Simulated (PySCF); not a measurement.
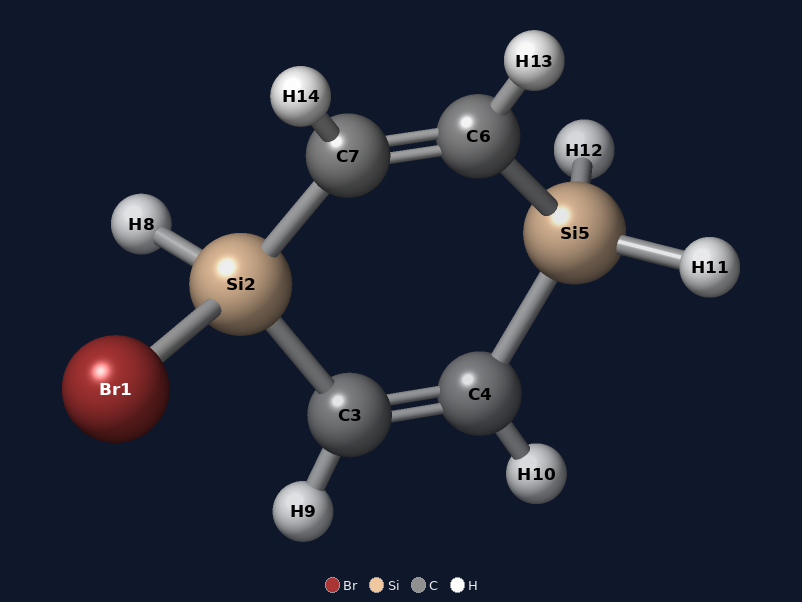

The geometry was computed by an optimisation with GFN2-xTB. No frequency run is at hand to confirm it as a minimum. Properties computed with B3LYP/pcJ-1 (pcSseg-1 on Br) indirect spin-spin coupling, non-relativistic, gas phase (PySCF 2.14.0). Isotopes: 13C, 1H, 29Si.

Give the spin–spin coupling constants of these pairs, with the number of bonds between them: Si5/H11, Si2/C6, Si2/H9, C3/Si5, Si5/H13, Si2/H13, Si2/Si5.

```tsv
pair	bonds apart	J (Hz)
Si5, H11	1	−219.4
Si2, C6	2	−4.7
Si2, H9	2	−10.8
C3, Si5	2	−1.5
Si5, H13	2	−10.1
Si2, H13	3	−22.5
Si2, Si5	3	26.7
```

The geometry is semi-empirical. Around Br, Si such bond lengths and angles can be off by a tenth of an ångström or more and by several degrees, and values that hang on the shape move with them.

Time and hardware: the PySCF run behind this (14 atoms in its input) took 2.3 min on one thread of Arm Neoverse V1, with a peak memory of 1.2 GiB. The host was shared with other jobs.
